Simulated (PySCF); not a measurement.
# Run report: C$_{7}$H$_{11}$P, NMR shielding calculation

System: C$_{7}$H$_{11}$P.
Method: GIAO PBE0/pcSseg-1 NMR shielding, non-relativistic, gas phase (PySCF 2.14.0).

The geometry comes from this level: GFN2-xTB. Figures and captions count atoms from 1; the log counts them from 0 in places.

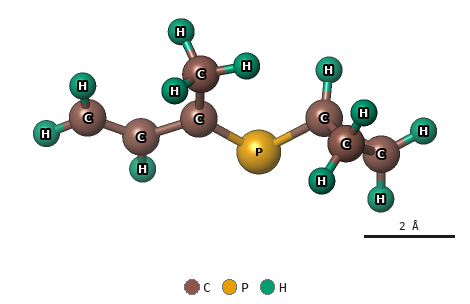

*The structure (ball-and-stick view, seen at a tilt).*

Bond lengths as drawn: C–C 1.33 to 1.50 Å, C–H 1.08 to 1.09 Å and C–P 1.70 to 1.85 Å.

Input:
```
{"job": {"kind": "nmr", "xc": "PBE0", "basis": "pcSseg-1"}, "charge": 0, "multiplicity": 1}
C      3.232756     1.017085    -0.914970
C      2.176027     0.254064    -1.197638
C      1.026032     0.043278    -0.352232
C      0.982238     0.724139     0.978785
P     -0.165590    -0.977200    -1.006420
C     -1.444860    -1.060065     0.322170
C     -2.492223     0.014375     0.432135
C     -2.863046    -1.334583    -0.089317
H      3.322474     1.567614     0.005678
H      4.051600     1.116266    -1.606575
H      2.147526    -0.274436    -2.144410
H      1.091123     1.800622     0.845961
H      1.808186     0.379023     1.601750
H      0.049083     0.535684     1.500376
H     -1.107773    -1.525466     1.243500
H     -2.452539     0.837652    -0.266863
H     -2.830826     0.299066     1.418163
H     -3.075980    -1.425884    -1.144825
H     -3.464011    -1.981983     0.532074
```

The first line tells a small driver script what to run in PySCF; the rest is the geometry in Å.

Command:
```bash
OMP_NUM_THREADS=1 python <driver script> task.json out
```

The program's output:
```
coarse grid: 16048 points
cycle   1  E = -614.0313250188  dE =  1.031e+00  |g| = 4.154e-01  |ddm| = 4.054e+00
cycle   2  E = -614.0082108652  dE =  2.311e-02  |g| = 5.052e-01  |ddm| = 8.169e-01
cycle   3  E = -614.0735160075  dE = -6.531e-02  |g| = 1.349e-01  |ddm| = 5.985e-01
cycle   4  E = -614.0790399458  dE = -5.524e-03  |g| = 4.055e-02  |ddm| = 2.058e-01
cycle   5  E = -614.0794412477  dE = -4.013e-04  |g| = 1.275e-02  |ddm| = 4.988e-02
cycle   6  E = -614.0794843355  dE = -4.309e-05  |g| = 3.907e-03  |ddm| = 2.092e-02
cycle   7  E = -614.0794875875  dE = -3.252e-06  |g| = 1.590e-03  |ddm| = 4.410e-03
final grid: 149480 points
cycle   8  E = -614.1290060946  dE = -4.593e-05  |g| = 1.056e-02  |ddm| = 4.100e-02
cycle   9  E = -614.1289656263  dE =  4.047e-05  |g| = 1.596e-02  |ddm| = 2.440e-02
cycle  10  E = -614.1290330875  dE = -6.746e-05  |g| = 3.216e-03  |ddm| = 1.799e-02
cycle  11  E = -614.1290361122  dE = -3.025e-06  |g| = 4.279e-04  |ddm| = 3.817e-03
cycle  12  E = -614.1290361556  dE = -4.336e-08  |g| = 1.576e-04  |ddm| = 6.271e-04
cycle  13  E = -614.1290361610  dE = -5.448e-09  |g| = 5.919e-05  |ddm| = 1.785e-04
cycle  14  E = -614.1290361620  dE = -9.966e-10  |g| = 1.799e-05  |ddm| = 9.441e-05
```

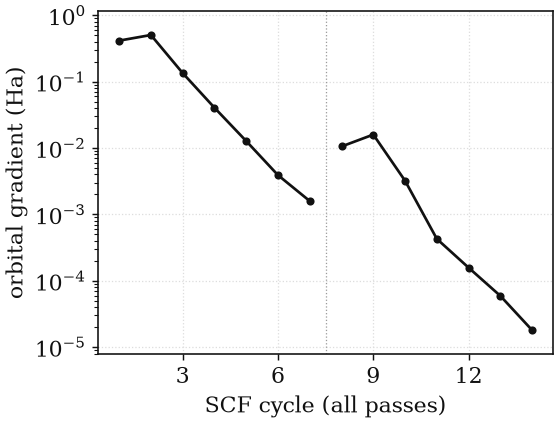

*Convergence of the self-consistent field: orbital gradient against the SCF cycle. The dotted line marks the change from a coarse to the final integration grid.*

The first 7 cycles use a coarse grid, the final grid takes over at cycle 8, and the field converges after 14 cycles in all.

```
converged SCF energy = -614.1290361620

GIAO shielding tensors (ppm)
atom      isotropic    diamagn.    paramagn.     s11        s22        s33       span
  0 C       70.790     254.162    -183.371    -25.212     66.876    170.708    195.920
  1 C       36.975     252.232    -215.257    -78.678     39.255    150.348    229.026
  2 C      -27.266     264.331    -291.597   -237.280     -5.289    160.770    398.050
  3 C      165.694     250.952     -85.258    148.096    170.795    178.192     30.096
  4 P       -7.466     969.449    -976.916   -349.139      3.357    323.383    672.522
  5 C      172.912     254.059     -81.147    139.313    163.296    216.128     76.815
  6 C      177.893     250.157     -72.264    147.921    178.561    207.199     59.278
  7 C      179.378     258.302     -78.924    151.786    175.740    210.608     58.822
  8 H       26.151      32.065      -5.914     23.714     24.410     30.330      6.616
  9 H       26.400      27.205      -0.805     24.897     25.034     29.268      4.371
 10 H       24.429      31.431      -7.003     21.728     22.259     29.298      7.570
 11 H       29.491      32.615      -3.124     25.208     27.888     35.376     10.167
 12 H       29.557      31.731      -2.174     25.545     27.368     35.759     10.214
 13 H       28.195      34.853      -6.658     22.641     28.033     33.911     11.270
 14 H       30.540      33.399      -2.859     23.919     28.232     39.468     15.549
 15 H       31.347      31.661      -0.314     26.546     28.238     39.257     12.711
 16 H       30.629      30.588       0.041     25.694     26.161     40.031     14.338
 17 H       31.028      32.218      -1.190     25.087     28.002     39.995     14.908
 18 H       30.755      30.698       0.058     24.818     26.766     40.682     15.865
```

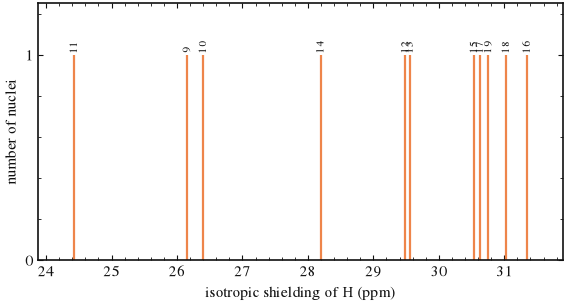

*Isotropic shieldings of the hydrogen nuclei in this fixed geometry, labelled by atom number; shielding grows to the right, so chemical shift grows to the left.*

The least shielded is H11 (24.4 ppm), the most shielded H16 (31.3 ppm).

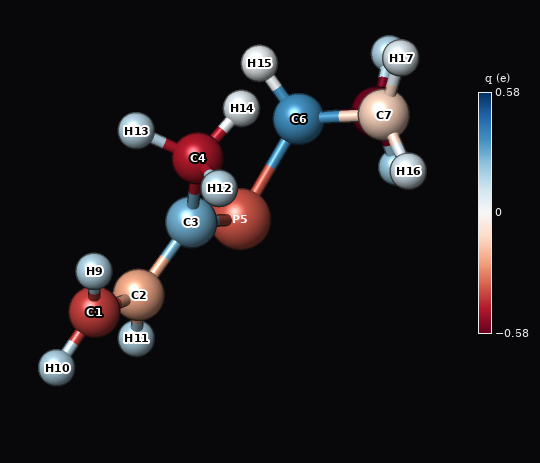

*ESP-fitted charges, as the colour of each atom (ball-and-stick view, seen at a tilt; atoms are numbered from 1 in the order of the input).*

By element: C −0.55 to +0.35, P −0.36 and H +0.03 to +0.21 e.

Key numbers:

- outcome: converged
- total energy: −614.129036 hartree
- HOMO: −6.30 eV
- LUMO: −1.87 eV
- dipole moment: 1.74 D
- isotropic shielding, C: −27.3 to 179.4 ppm
- isotropic shielding, P: −7.5 ppm
- isotropic shielding, H: 24.4 to 31.3 ppm
- hardware: 1 CPU thread, shared host
- wall time: 29 s
- peak memory: 0.87 GiB

Hardware used: one thread of Arm Neoverse V2. The machine was shared with other jobs.
